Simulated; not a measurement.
**C10H24Cu2N6 (Cu2(guanMe)2): density, localisation and related maps**

```yaml
atoms:
  - { symbol: Cu, position_ang: [-0.9189, -0.7123, 0.2716] }
  - { symbol: N, position_ang: [-0.5831, -0.3354, 2.0784] }
  - { symbol: C, position_ang: [-0.7918, -1.3497, 3.0959] }
  - { symbol: C, position_ang: [0.1008, 0.7781, 2.3815] }
  - { symbol: N, position_ang: [0.1538, 1.2124, 3.7049] }
  - { symbol: C, position_ang: [1.3850, 1.6676, 4.3058] }
  - { symbol: C, position_ang: [-1.0207, 1.2284, 4.5448] }
  - { symbol: N, position_ang: [0.7330, 1.4794, 1.4288] }
  - { symbol: C, position_ang: [0.9904, 2.8942, 1.6287] }
  - { symbol: Cu, position_ang: [0.9235, 0.7072, -0.2701] }
  - { symbol: N, position_ang: [0.9996, -0.1508, -1.9367] }
  - { symbol: C, position_ang: [2.2749, -0.3825, -2.5908] }
  - { symbol: C, position_ang: [-0.0985, -0.7803, -2.3809] }
  - { symbol: N, position_ang: [-0.1546, -1.2112, -3.7053] }
  - { symbol: C, position_ang: [0.2876, -0.3725, -4.7944] }
  - { symbol: C, position_ang: [-0.6572, -2.5178, -4.0578] }
  - { symbol: N, position_ang: [-1.1428, -1.0003, -1.5684] }
  - { symbol: C, position_ang: [-2.4702, -1.1655, -2.1328] }
  - { symbol: H, position_ang: [-1.8078, -1.3231, 3.5354] }
  - { symbol: H, position_ang: [-0.0693, -1.2643, 3.9275] }
  - { symbol: H, position_ang: [-0.6692, -2.3490, 2.6468] }
  - { symbol: H, position_ang: [1.3789, 2.7505, 4.5388] }
  - { symbol: H, position_ang: [2.2227, 1.4642, 3.6261] }
  - { symbol: H, position_ang: [1.5708, 1.1226, 5.2509] }
  - { symbol: H, position_ang: [-1.1503, 2.2304, 4.9967] }
  - { symbol: H, position_ang: [-1.9095, 1.0115, 3.9377] }
  - { symbol: H, position_ang: [-0.9732, 0.4914, 5.3706] }
  - { symbol: H, position_ang: [0.8120, 3.4354, 0.6849] }
  - { symbol: H, position_ang: [2.0360, 3.1091, 1.9234] }
  - { symbol: H, position_ang: [0.3322, 3.3354, 2.3987] }
  - { symbol: H, position_ang: [2.5677, 0.4361, -3.2768] }
  - { symbol: H, position_ang: [2.2828, -1.3213, -3.1734] }
  - { symbol: H, position_ang: [3.0690, -0.4540, -1.8293] }
  - { symbol: H, position_ang: [-0.5074, -0.2951, -5.5606] }
  - { symbol: H, position_ang: [1.1991, -0.7558, -5.2942] }
  - { symbol: H, position_ang: [0.4973, 0.6375, -4.4186] }
  - { symbol: H, position_ang: [-0.8142, -3.1092, -3.1464] }
  - { symbol: H, position_ang: [-1.6121, -2.4782, -4.6176] }
  - { symbol: H, position_ang: [0.0794, -3.0506, -4.6890] }
  - { symbol: H, position_ang: [-2.7938, -2.2233, -2.1816] }
  - { symbol: H, position_ang: [-3.2046, -0.6407, -1.4999] }
  - { symbol: H, position_ang: [-2.5470, -0.7485, -3.1531] }
```

Geometry: r2SCAN-D4/def2-SVP.

Method: RKS PBE0-D4/def2-TZVP.

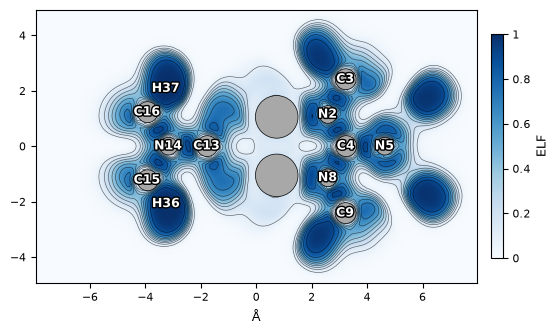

Figure 1. ELF on the plane of atoms C13, N14 and C16. Grey discs cover the atomic cores.

Question: Interpret the plot.

Answer: Atoms in the plane: N, C and H.
C–N (1.34 Å): the ELF peaks at about 0.90 between the atoms; localised, covalent bonding.
C–H (1.10 Å): the ELF climbs to about 1 towards the hydrogen, as it does in any bond to H (a covalent bond by its length).
C–N (1.39 Å): the ELF peaks at about 0.90 between the atoms: a covalent bond.
C–N (1.44 Å): the ELF peaks at about 0.90 between the atoms, as expected for a shared electron pair.

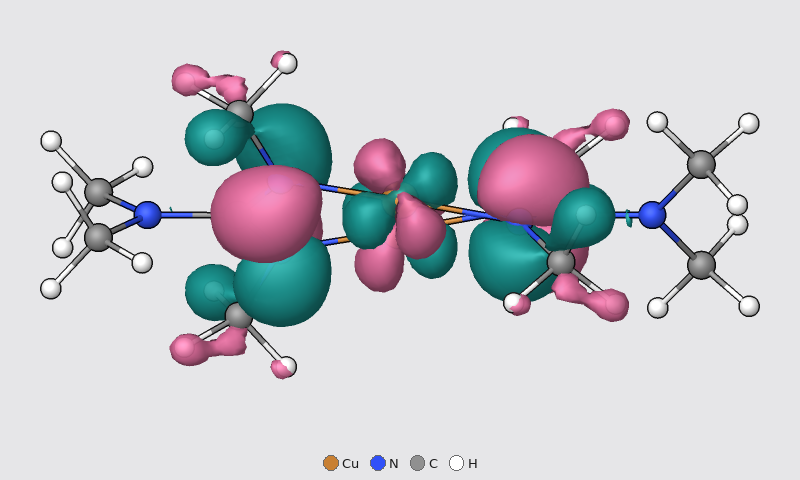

Figure 2. The HOMO−1 at ±0.08 Å⁻³ᐟ² (teal and pink are the two phases), seen from one side.

Question: What is the character of this orbital?

Answer: Its weight (Hirshfeld) is mainly on Cu1 (about 15 %), Cu10 (about 15 %), N8 (about 10 %), N2 (about 10 %), N11 (about 10 %) and N17 (about 10 %). Its energy is −5.22 eV.

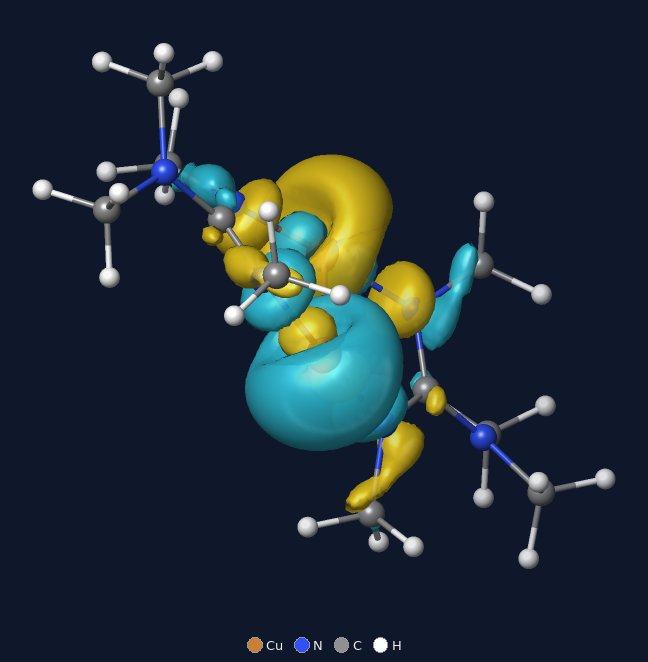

Figure 3. The HOMO at ±0.08 Å⁻³ᐟ² (yellow and cyan are the two phases), seen at an oblique angle.

Question: Where does this orbital lie, and at what energy?

Answer: Its weight (Hirshfeld) is mainly on Cu1 (about 40 %) and Cu10 (about 40 %). Its energy is −4.87 eV.

Run time: the PBE0-D4/def2-TZVP single point behind this (42 atoms in its input) needed 6.5 s (wall time) on one NVIDIA H100 GPU, with 2 threads of AMD EPYC 7R13. The command was `dft run in.yaml --threads 2 --pin off --events-out ev --progress --plain --max-ram 31744MiB --backend cuda --devices 0, --max-vram 18GiB`. The host and GPU were shared with other jobs. The program was a development build.
